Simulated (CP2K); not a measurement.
# CH5BSe (SMILES CB[SeH]) at PM3

What is the energy change on altering one bond length of CH5BSe at PM3? 

Program for the calculation: CP2K 2026.2.

6 further runs of the same task are left out: 1 that didn't finish, 5 set aside as unsound or not needed.

### Step 1. The molecule

CH5BSe has 8 atoms, charge 0, and is taken as a singlet. As SMILES, `CB[SeH]`. The shape comes from GFN2-xTB, which is rough for such elements, and wasn't checked as a minimum. This is one conformer, not always the lowest.

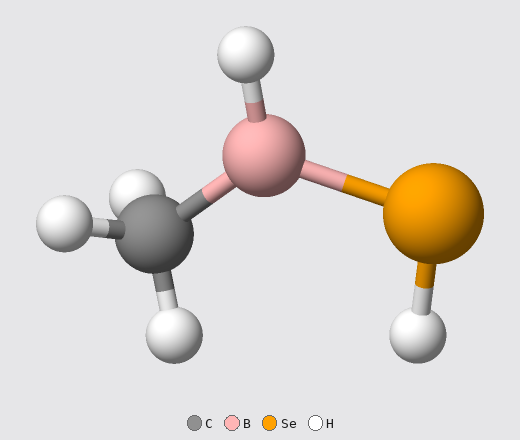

The structure, seen from a chosen angle (carbon grey, boron pink, selenium orange, hydrogen white).

### Step 2. Energy and gradient at PM3

File job.inp:

```
&GLOBAL
    PROJECT_NAME job
    RUN_TYPE ENERGY_FORCE
    PRINT_LEVEL MEDIUM
&END GLOBAL
&FORCE_EVAL
    METHOD Quickstep
    &DFT
        CHARGE 0
        MULTIPLICITY 1
        &QS
            METHOD PM3
            EPS_DEFAULT 1.0E-10
            &SE
                &COULOMB
                    CUTOFF [angstrom] 50
                    RC_RANGE [angstrom] 0
                &END COULOMB
                &EXCHANGE
                    CUTOFF [angstrom] 50
                    RC_RANGE [angstrom] 0
                &END EXCHANGE
            &END SE
        &END QS
        &POISSON
            PERIODIC NONE
            POISSON_SOLVER ANALYTIC
        &END POISSON
        &SCF
            SCF_GUESS ATOMIC
            EPS_SCF 1.0E-06
            MAX_SCF 150
            ADDED_MOS 2
            &DIAGONALIZATION
                ALGORITHM STANDARD
            &END DIAGONALIZATION
            &MIXING
                METHOD DIRECT_P_MIXING
                ALPHA 0.4
            &END MIXING
        &END SCF
        &PRINT
            &MOMENTS
                PERIODIC F
                REFERENCE COM
                MAX_MOMENT 1
            &END MOMENTS
            &MO ON
                ENERGIES T
                OCCUPATION_NUMBERS T
                NDIGITS 6
                &EACH
                    QS_SCF 0
                &END EACH
                ADD_LAST NUMERIC
            &END MO
            &HIRSHFELD OFF
            &END HIRSHFELD
        &END PRINT
    &END DFT
    &SUBSYS
        &CELL
            ABC [angstrom] 10.8 11.1 11.1
            PERIODIC NONE
        &END CELL
        &COORD
            SCALED T
            C    0.43831204   0.54459189   0.45638964
            B    0.56571204   0.47741171   0.44317973
            Se   0.62222037   0.36243153   0.55574009
            H    0.36973981   0.50072432   0.39903649
            H    0.44335648   0.63756847   0.42572117
            H    0.40103241   0.54449640   0.54761306
            H    0.63026019   0.49363514   0.36005631
            H    0.52021111   0.36645495   0.63994369
        &END COORD
    &END SUBSYS
    &PRINT
        &FORCES ON
        &END FORCES
    &END PRINT
&END FORCE_EVAL
```

Command:

```console
$ OMP_NUM_THREADS=1 cp2k.psmp job.inp > job.out
```

Output:

```text
CP2K| version string:                                       CP2K version 2026.2
[...]
 GLOBAL| Method name                                                        CP2K
[...]
 GLOBAL| Run type                                                   ENERGY_FORCE
[...]
                             - Atoms:                                          8
[...]
                             - Spherical basis functions:                     17
[...]
 Number of electrons:                                                         18
[...]
     1 P_Mix/Diag. 0.40E+00    0.0     0.82224568       -12.6433973209 -1.26E+01
[...]
    18 DIIS/Diag.  0.84E-07    0.0     0.00000051       -16.4727954255 -2.98E-12
  *** SCF run converged in    18 steps ***
  Core-core repulsion energy [eV]:                            732.93916168623559
  Core Hamiltonian energy [eV]:                              -677.23704515123859
  Two-electron integral energy [eV]:                        -1007.89935209567557
  Electronic energy [eV]:                                   -1181.18672119907637
  Total energy [eV]:                                         -448.24755951284084
  Atomic reference energy [eV]:                               448.42761873939685
  Heat of formation [kcal/mol]:                                 4.15226473555279
[...]
 SE_DIPOLE| Moment [Debye]          1.60316904      -1.31857263       0.53638050
 SE_DIPOLE| Derivative [a.u.]       0.00000000       0.00000000       0.00000000
 ENERGY| Total FORCE_EVAL ( QS ) energy [hartree]            -16.472795425464575
 FORCES| Atomic forces [hartree/bohr]
 FORCES|   Atom     x               y               z               |f|
 FORCES|      1  1.14317974E-02 -7.91232769E-03 -4.93432884E-03   1.47525768E-02
 FORCES|      2 -2.84922626E-02  1.40061793E-02  5.12345040E-03   3.21594749E-02
 FORCES|      3  5.39710273E-03 -4.96616528E-03  2.52693931E-03   7.75737957E-03
 FORCES|      4  5.86118306E-04 -4.31327301E-03 -2.44271049E-03   4.99146204E-03
 FORCES|      5  4.23921960E-03  3.45755036E-03 -3.74207645E-05   5.47056100E-03
 FORCES|      6  3.91833493E-03 -1.89399497E-03  3.96400578E-03   5.88675695E-03
 FORCES|      7  5.32876709E-03  9.93939013E-04 -5.79698861E-03   7.93654525E-03
 FORCES|      8 -2.40907749E-03  6.28092289E-04  1.59705322E-03   2.95782576E-03
 FORCES| Sum     3.19189120E-16 -1.59594560E-16 -3.88578059E-16
 FORCES| Total atomic force                                       5.27584140E-16
[...]
```

Run time: 1.3 s. Hardware: 1 thread of Intel Xeon Platinum 8259CL at 2.50GHz (Skylake/Cascade Lake), shared host; peak memory 0.19 GiB.

### Step 3. The distorted shape, same level

File mol.inp:

```
&GLOBAL
  PROJECT mol
  RUN_TYPE ENERGY_FORCE
  PRINT_LEVEL MEDIUM
&END
&FORCE_EVAL
  METHOD Quickstep
  &DFT
    &QS
      METHOD PM3
      EPS_DEFAULT 1.0E-10
      &SE
        &COULOMB
          CUTOFF [angstrom] 50
          RC_RANGE [angstrom] 0
        &END
        &EXCHANGE
          CUTOFF [angstrom] 50
          RC_RANGE [angstrom] 0
        &END
      &END
    &END
    &POISSON
      PERIODIC NONE
      POISSON_SOLVER ANALYTIC
    &END
    &SCF
      SCF_GUESS ATOMIC
      EPS_SCF 1.0E-06
      MAX_SCF 150
      ADDED_MOS 2
      &DIAGONALIZATION
        ALGORITHM STANDARD
      &END
      &MIXING
        METHOD DIRECT_P_MIXING
        ALPHA 0.4
      &END
    &END
    &PRINT
      &MOMENTS
        PERIODIC F
        REFERENCE COM
        MAX_MOMENT 1
      &END
      &MO ON
        ENERGIES T
        OCCUPATION_NUMBERS T
        NDIGITS 6
        &EACH
          QS_SCF 0
        &END
        ADD_LAST NUMERIC
      &END
      &HIRSHFELD OFF
      &END
    &END
  &END
  &SUBSYS
    &CELL
      ABC 10.8 11.1 11.4
      PERIODIC NONE
    &END
    &COORD
      SCALED T
      C    0.43831204   0.54459189   0.44318825
      B    0.56571204   0.47741171   0.43032596
      Se   0.62222037   0.36243153   0.53992421
      H    0.36973981   0.50072432   0.38734439
      H    0.44335648   0.63756847   0.41332684
      H    0.40103241   0.54449640   0.53201105
      H    0.63026019   0.49363514   0.34939000
      H    0.48450491   0.36786324   0.65061000
    &END
  &END
  &PRINT
    &FORCES ON
    &END
  &END
&END
```

Command:

```console
$ OMP_NUM_THREADS=1 cp2k.psmp mol.inp > mol.out
```

Output:

```text
CP2K| version string:                                       CP2K version 2026.2
[...]
 GLOBAL| Method name                                                        CP2K
[...]
 GLOBAL| Run type                                                   ENERGY_FORCE
[...]
                             - Atoms:                                          8
[...]
                             - Spherical basis functions:                     17
[...]
 Number of electrons:                                                         18
[...]
     1 P_Mix/Diag. 0.40E+00    0.0     0.82218726       -12.6930360738 -1.27E+01
[...]
    19 DIIS/Diag.  0.21E-06    0.0     0.00000025       -16.4256949513 -1.04E-12
  *** SCF run converged in    19 steps ***
  Core-core repulsion energy [eV]:                            722.13386982583086
  Core Hamiltonian energy [eV]:                              -678.58427412895219
  Two-electron integral energy [eV]:                         -981.03097225684860
  Electronic energy [eV]:                                   -1169.09976025737637
  Total energy [eV]:                                         -446.96589043154557
  Atomic reference energy [eV]:                               448.42761873939685
  Heat of formation [kcal/mol]:                                33.70825823114468
[...]
 SE_DIPOLE| Moment [Debye]          1.83042757      -1.18418553       0.14651114
 SE_DIPOLE| Derivative [a.u.]       0.00000000       0.00000000       0.00000000
 ENERGY| Total FORCE_EVAL ( QS ) energy [hartree]            -16.425694951337853
 FORCES| Atomic forces [hartree/bohr]
 FORCES|   Atom     x               y               z               |f|
 FORCES|      1  1.14575631E-02 -8.03412777E-03 -4.94937802E-03   1.48431568E-02
 FORCES|      2 -2.85408826E-02  1.21672216E-02  7.80067501E-03   3.19917769E-02
 FORCES|      3 -6.03107868E-02 -1.14901418E-03  5.67261702E-02   8.28044058E-02
 FORCES|      4  6.56845393E-04 -4.32614062E-03 -2.46241764E-03   5.02099982E-03
 FORCES|      5  4.32059775E-03  3.43383219E-03 -2.43261883E-05   5.51899993E-03
 FORCES|      6  3.93406256E-03 -2.17293002E-03  4.34736110E-03   6.25284108E-03
 FORCES|      7  5.27635106E-03  1.03210707E-03 -5.86931374E-03   7.95952067E-03
 FORCES|      8  6.32062495E-02 -9.50948239E-04 -5.55687707E-02   8.41654475E-02
 FORCES| Sum     9.71445147E-17 -1.87350135E-16  2.77555756E-17
 FORCES| Total atomic force                                       2.12855589E-16
[...]
```

It took 1.4 s on 1 thread of Intel Xeon Platinum 8259CL at 2.50GHz (Skylake/Cascade Lake), shared host; peak memory 0.19 GiB.

### Step 4. Results

At PM3:

| quantity | value |
| --- | --- |
| first shape: total energy | -16.47280 Eh |
| first shape: dipole moment | 2.14 D |
| first shape: HOMO energy | -9.83 eV |
| first shape: LUMO energy | -0.73 eV |
| first shape: HOMO–LUMO gap | 9.10 eV |
| first shape: heat of formation at this unrelaxed shape | 4.2 kcal/mol |
| first shape: largest force on an atom | 1.654 eV/Å |
| distorted shape: total energy | -16.42569 Eh |
| distorted shape: dipole moment | 2.19 D |
| distorted shape: HOMO energy | -9.68 eV |
| distorted shape: LUMO energy | -1.07 eV |
| distorted shape: HOMO–LUMO gap | 8.61 eV |
| distorted shape: heat of formation at this unrelaxed shape | 33.7 kcal/mol |
| distorted shape: largest force on an atom | 4.328 eV/Å |
| energy change with the Se3–H8 bond stretched from 1.445 to 1.951 Å | 1.282 eV |

In words: With the Se3–H8 bond stretched from 1.445 to 1.951 Å the energy rises by 1.28 eV (124 kJ/mol). The first shape isn't relaxed at this level, so the change isn't measured from a minimum. The largest force (first shape) is 1.65 eV/Å: the shape isn't a stationary point for this species at this level.
